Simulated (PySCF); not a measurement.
# C₄H₂F₃NO: runs on many settings, part 2 of 2

PySCF 2.14.0. Atoms count from 0.

### Step 5. Shielding tensors: revPBE/pcSseg-1

What the job is given:

```
{"job": {"kind": "nmr", "xc": "revPBE", "basis": "pcSseg-1", "pop": true, "grid": 4, "scf": {"damp": 0.3}}, "charge": 0, "multiplicity": 1}
N     -2.431818     0.313104    -0.319264
C     -1.539518    -0.695074    -0.412366
O     -1.785392    -1.807040    -0.804301
C     -0.199015    -0.305528     0.018711
C      0.936759    -0.097803     0.350544
C      2.298873     0.220708     0.766756
F      2.402929     1.497418     1.174731
F      3.180248     0.059522    -0.227875
F      2.706524    -0.545762     1.785822
H     -2.178779     1.224806     0.018376
H     -3.385385     0.138320    -0.592168
```

Level: GIAO revPBE/pcSseg-1 NMR shielding, non-relativistic, gas phase.

Output:

```text
damping 0.30 in the first 6 cycles
final grid: 288496 points
cycle   1  E = -582.5729296844  dE =  1.695e+00  |g| = 1.273e+00  |ddm| = 3.578e+00
cycle   2  E = -582.0520485144  dE =  5.209e-01  |g| = 1.996e+00  |ddm| = 3.157e+00
cycle   3  E = -581.5806475272  dE =  4.714e-01  |g| = 2.606e+00  |ddm| = 3.972e+00
cycle   4  E = -576.5511841183  dE =  5.029e+00  |g| = 4.444e+00  |ddm| = 1.302e+01
cycle   5  E = -561.2594875267  dE =  1.529e+01  |g| = 8.547e+00  |ddm| = 4.073e+01
cycle   6  E = -511.7051446036  dE =  4.955e+01  |g| = 1.244e+01  |ddm| = 4.483e+01
cycle   7  E = -204.9424454463  dE =  3.068e+02  |g| = 2.652e+01  |ddm| = 9.037e+01
cycle   8  E = -512.3942176733  dE = -3.075e+02  |g| = 1.117e+01  |ddm| = 6.557e+01
cycle   9  E = -555.5191815933  dE = -4.312e+01  |g| = 9.274e+00  |ddm| = 8.378e+01
cycle  10  E = -568.2741277444  dE = -1.275e+01  |g| = 6.288e+00  |ddm| = 8.053e+01
cycle  11  E = -577.4451811146  dE = -9.171e+00  |g| = 4.844e+00  |ddm| = 1.085e+01
cycle  12  E = -582.2258610408  dE = -4.781e+00  |g| = 1.654e+00  |ddm| = 4.738e+00
cycle  13  E = -581.7408400294  dE =  4.850e-01  |g| = 2.021e+00  |ddm| = 2.736e+00
cycle  14  E = -582.8098625737  dE = -1.069e+00  |g| = 5.083e-01  |ddm| = 1.885e+00
cycle  15  E = -582.8468266030  dE = -3.696e-02  |g| = 3.062e-01  |ddm| = 6.957e-01
cycle  16  E = -582.8624495740  dE = -1.562e-02  |g| = 1.020e-01  |ddm| = 3.157e-01
cycle  17  E = -582.8637296842  dE = -1.280e-03  |g| = 5.038e-02  |ddm| = 1.090e-01
cycle  18  E = -582.8643128545  dE = -5.832e-04  |g| = 1.073e-02  |ddm| = 4.534e-02
cycle  19  E = -582.8643358970  dE = -2.304e-05  |g| = 3.220e-03  |ddm| = 1.115e-02
cycle  20  E = -582.8643371303  dE = -1.233e-06  |g| = 1.895e-03  |ddm| = 2.922e-03
cycle  21  E = -582.8643377531  dE = -6.228e-07  |g| = 7.195e-04  |ddm| = 1.654e-03
cycle  22  E = -582.8643378495  dE = -9.640e-08  |g| = 6.937e-05  |ddm| = 5.626e-04
cycle  23  E = -582.8643378499  dE = -3.789e-10  |g| = 5.649e-05  |ddm| = 1.164e-04
cycle  24  E = -582.8643378506  dE = -6.387e-10  |g| = 9.869e-06  |ddm| = 5.638e-05
converged SCF energy = -582.8643378506

GIAO shielding tensors (ppm)
atom      isotropic    diamagn.    paramagn.     s11        s22        s33       span
  0 N      140.224     321.666    -181.442     41.598    145.426    233.649    192.051
  1 C       38.020     247.485    -209.466    -55.946     81.339     88.666    144.613
  2 O      -98.677     400.655    -499.331   -390.152   -211.923    306.045    696.197
  3 C      100.771     255.454    -154.683     15.642     33.857    252.813    237.172
  4 C      109.758     257.429    -147.671     34.823     38.886    255.565    220.742
  5 C       56.003     246.526    -190.523     45.386     61.026     61.599     16.213
  6 F      215.230     474.010    -258.780    127.302    192.477    325.910    198.608
  7 F      218.890     472.297    -253.407    131.579    205.231    319.861    188.282
  8 F      219.037     471.552    -252.515    131.685    205.528    319.898    188.213
  9 H       26.551      33.140      -6.589     22.414     25.710     31.528      9.113
 10 H       27.151      29.198      -2.047     22.574     23.939     34.940     12.365
```

Run time: 65 s. Hardware: 1 thread of Arm Neoverse V1, shared host; peak memory 0.72 GiB.

In short: δ C1 144.7, C5 126.7, C3 81.9, C4 73.0, H9 5.22, H10 4.61 ppm.

### Step 6. NMR shieldings: PBE0/pcseg-1

Same as in step 5 but for these lines:

```diff
@@ -1,2 +1,2 @@
-{"job": {"kind": "nmr", "xc": "revPBE", "basis": "pcSseg-1", "pop": true, "grid": 4, "scf": {"damp": 0.3}}, "charge": 0, "multiplicity": 1}
+{"job": {"kind": "nmr", "xc": "PBE0", "basis": "pcseg-1", "pop": true, "scf": {"damp": 0.1}, "grid": 1}, "charge": 0, "multiplicity": 1}
 N     -2.431818     0.313104    -0.319264
```

Level: GIAO PBE0/pcseg-1 NMR shielding, non-relativistic, gas phase.

Output:

```text
damping 0.10 in the first 6 cycles
final grid: 51864 points
cycle   1  E = -582.1045244442  dE =  1.832e+00  |g| = 1.132e+00  |ddm| = 3.950e+00
cycle   2  E = -581.6302435117  dE =  4.743e-01  |g| = 1.916e+00  |ddm| = 3.446e+00
cycle   3  E = -581.0914224595  dE =  5.388e-01  |g| = 2.521e+00  |ddm| = 4.357e+00
cycle   4  E = -572.4367932896  dE =  8.655e+00  |g| = 4.536e+00  |ddm| = 6.246e+00
cycle   5  E = -521.2809874383  dE =  5.116e+01  |g| = 1.072e+01  |ddm| = 6.437e+01
cycle   6  E = -465.6046690125  dE =  5.568e+01  |g| = 1.333e+01  |ddm| = 6.555e+01
cycle   7  E = -165.9251626260  dE =  2.997e+02  |g| = 1.777e+01  |ddm| = 3.885e+01
cycle   8  E = -526.4048447893  dE = -3.605e+02  |g| = 9.635e+00  |ddm| = 5.596e+02
cycle   9  E = -386.0170471743  dE =  1.404e+02  |g| = 1.431e+01  |ddm| = 5.326e+02
cycle  10  E = -551.4451752618  dE = -1.654e+02  |g| = 8.445e+00  |ddm| = 6.210e+01
cycle  11  E = -579.9970460550  dE = -2.855e+01  |g| = 3.532e+00  |ddm| = 3.335e+01
cycle  12  E = -581.1896719240  dE = -1.193e+00  |g| = 2.575e+00  |ddm| = 5.219e+00
cycle  13  E = -582.1789680033  dE = -9.893e-01  |g| = 9.132e-01  |ddm| = 2.988e+00
cycle  14  E = -582.3053193775  dE = -1.264e-01  |g| = 5.068e-01  |ddm| = 1.338e+00
cycle  15  E = -582.3550374128  dE = -4.972e-02  |g| = 7.986e-02  |ddm| = 5.065e-01
cycle  16  E = -582.3561126389  dE = -1.075e-03  |g| = 4.524e-02  |ddm| = 1.133e-01
cycle  17  E = -582.3564970037  dE = -3.844e-04  |g| = 1.266e-02  |ddm| = 4.560e-02
cycle  18  E = -582.3565345100  dE = -3.751e-05  |g| = 2.218e-03  |ddm| = 1.343e-02
cycle  19  E = -582.3565355165  dE = -1.006e-06  |g| = 7.587e-04  |ddm| = 3.376e-03
cycle  20  E = -582.3565356210  dE = -1.045e-07  |g| = 3.164e-04  |ddm| = 8.758e-04
cycle  21  E = -582.3565356417  dE = -2.075e-08  |g| = 5.013e-05  |ddm| = 2.823e-04
cycle  22  E = -582.3565356422  dE = -4.873e-10  |g| = 2.039e-05  |ddm| = 6.549e-05
converged SCF energy = -582.3565356422

GIAO shielding tensors (ppm)
atom      isotropic    diamagn.    paramagn.     s11        s22        s33       span
  0 N      155.216     323.328    -168.113     53.240    168.894    243.513    190.273
  1 C       47.277     246.970    -199.693    -49.915     85.824    105.924    155.839
  2 O      -78.561     400.148    -478.709   -375.036   -194.123    333.476    708.512
  3 C      113.827     255.535    -141.707     31.387     50.535    259.559    228.173
  4 C      122.800     255.391    -132.591     51.129     55.124    262.146    211.018
  5 C       70.476     244.868    -174.392     60.872     74.987     75.569     14.698
  6 F      241.718     474.390    -232.672    155.403    220.818    348.934    193.530
  7 F      244.931     472.909    -227.978    158.915    231.852    344.027    185.112
  8 F      245.044     472.242    -227.198    158.989    232.088    344.055    185.066
  9 H       26.657      32.826      -6.170     22.358     25.877     31.734      9.376
 10 H       27.159      28.951      -1.792     22.695     23.423     35.359     12.665
```

Run time: 13 s. Hardware: 1 thread of Arm Neoverse V1, shared host; peak memory 0.85 GiB.

This run: δ C1 149.7, C5 126.5, C3 83.1, C4 74.2, H9 5.22, H10 4.71 ppm.

### Step 7. Comparing the runs: NMR shifts

Shifts (ppm) of some atoms, chosen among heavy atoms and hydrogens apart, means over like atoms, with basis size and wall time:

| run | C1 | C3 | H9 | H10 | N0 | O2 | F6 | functions | time |
| --- | --- | --- | --- | --- | --- | --- | --- | --- | --- |
| PBE0/pcSseg-1 | 151.3 | 85.7 | 5.31 | 4.81 | 123.6 | 445.0 | -63.2 | 163 | 24 s |
| revPBE/pcSseg-1 | 144.7 | 81.9 | 5.22 | 4.61 | 125.2 | 432.7 | -76.5 | 163 | 65 s |
| PBE0/pcseg-1 | 149.7 | 83.1 | 5.22 | 4.71 | 115.7 | 418.1 | -62.2 | 136 | 13 s |

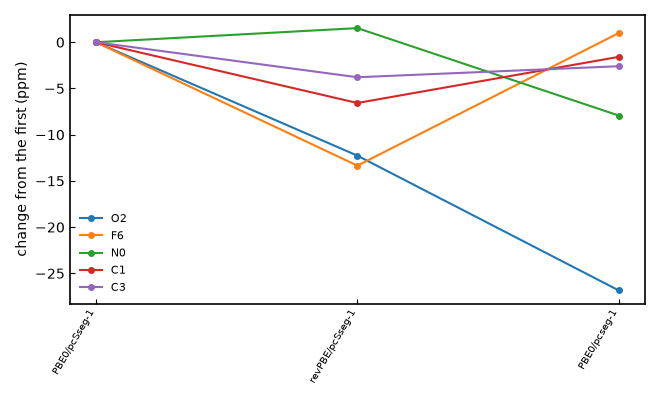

How five of the tabulated atoms move from run to run.

### Step 8. Outcome

The summary covers parts 1 to 2.

```
                                                                  quantity                                            value
                                    13C shifts against TMS (PBE0/pcSseg-1)                     151.3, 123.7, 85.7, 76.0 ppm
                                     1H shifts against TMS (PBE0/pcSseg-1)                                   5.31, 4.81 ppm
                                    15N shifts against NH3 (PBE0/pcSseg-1)                                        123.6 ppm
                                    17O shifts against H2O (PBE0/pcSseg-1)                                        445.0 ppm
 19F shifts against CFCl3 (PBE0/pcSseg-1, means over atoms taken as alike)                                        -63.2 ppm
potential on the surface of density 0.002 e/bohr³, 1st and 99th percentile                               -1.60 V and 2.51 V
                                           lowest singlet (PBE0/def2-SVPD)                      4.74 eV (262 nm), f = 0.000
                                  brightest single state of those computed                      state 4, 6.20 eV, f = 0.094
                                                            lowest triplet                                          4.29 eV
                           largest coupling of the table (HCTH407/cc-pVDZ)  1J(C,F) C5–F6, -266.0 Hz (mean over like pairs)
                                                  range of the shift of O2                               418.1 to 445.0 ppm
```

Single values in the summary come from the first sound run of each kind (PBE0/pcSseg-1; PBE0/def2-SVPD; HCTH407/cc-pVDZ), which need not be the best level. The most deshielded carbon is C1 (amide carbonyl carbon), at 151.3 ppm: it is a carbonyl in resonance with an O or N lone pair, the region of acids, esters and amides. At PBE0/pcSseg-1: Shielding is most anisotropic at O2 (span 739 ppm, paramagnetic term -509 ppm). By nearest atom (PBE0/pcSseg-1), the HOMO sits on O2 73 %; C3, C4 about 8 % each and the LUMO on C4 25 %; C1, C3 about 20 % each. The first singlet state (HOMO→LUMO 0.98) lies at 4.74 eV and is dark; of the 6 states computed, the strongest absorption comes from state 4 at 6.20 eV. The lowest triplet lies 0.46 eV below the lowest singlet (triplets in Tamm-Dancoff, singlets in full TDDFT). Of the pairs tabulated at HCTH407/cc-pVDZ, C5–F6 (mean over like pairs) couples most strongly (-266.0 Hz; Fermi contact -243.2 Hz). Density functionals describe couplings to fluorine poorly, F–F couplings above all, so those rows are rough. Across the 3 runs the shift of O2 moves most, between 418.1 (PBE0/pcseg-1) and 445.0 ppm (PBE0/pcSseg-1). Couplings from bases without tight functions are rough.
